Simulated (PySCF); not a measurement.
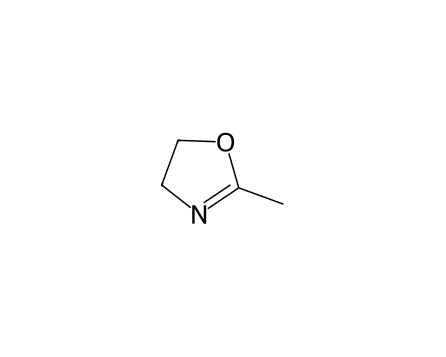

(Drawn from a calculation with PySCF.)

A structural formula.

Transcribe the drawing into SMILES.

Answer. CC1=NCCO1

What is the molecular formula?

Answer. C4H7NO.

Timing: the PBE0-D3(BJ)/def2-SVP geometry optimisation behind this (13 atoms in its input) needed 37 s of wall time on one thread (processor not recorded).
